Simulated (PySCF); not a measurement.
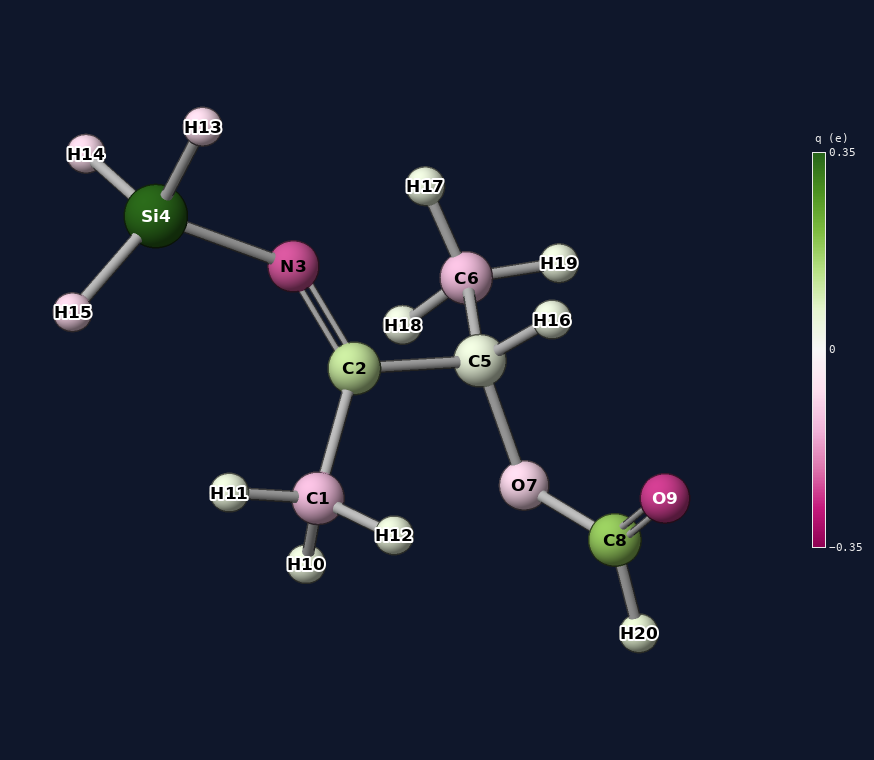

Atoms are coloured by their Hirshfeld charges. The computed structure is the end point of a GFN2-xTB optimisation. No frequency run is at hand to confirm it as a minimum. Properties computed with PBE0/pcSseg-1, gas phase (PySCF 2.14.0).

Give the Hirshfeld charges atom by atom.

```json
{"atom": "C1", "value (e)": "−0.13"}
{"atom": "C2", "value (e)": "0.12"}
{"atom": "N3", "value (e)": "−0.23"}
{"atom": "Si4", "value (e)": "0.34"}
{"atom": "C5", "value (e)": "0.05"}
{"atom": "C6", "value (e)": "−0.13"}
{"atom": "O7", "value (e)": "−0.08"}
{"atom": "C8", "value (e)": "0.18"}
{"atom": "O9", "value (e)": "−0.25"}
{"atom": "H10", "value (e)": "0.05"}
{"atom": "H11", "value (e)": "0.05"}
{"atom": "H12", "value (e)": "0.05"}
{"atom": "H13", "value (e)": "−0.08"}
{"atom": "H14", "value (e)": "−0.08"}
{"atom": "H15", "value (e)": "−0.09"}
{"atom": "H16", "value (e)": "0.04"}
{"atom": "H17", "value (e)": "0.04"}
{"atom": "H18", "value (e)": "0.04"}
{"atom": "H19", "value (e)": "0.04"}
{"atom": "H20", "value (e)": "0.06"}
```

The geometry is semi-empirical. Around Si such bond lengths and angles can be off by a tenth of an ångström or more and by several degrees, and values that hang on the shape move with them.

Timing: the PBE0/pcSseg-1 NMR shielding run behind this (20 atoms in its input) took 36 s (wall time) on one thread of Arm Neoverse V2, with a peak memory of 0.96 GiB. The host was shared, so the time is rough.
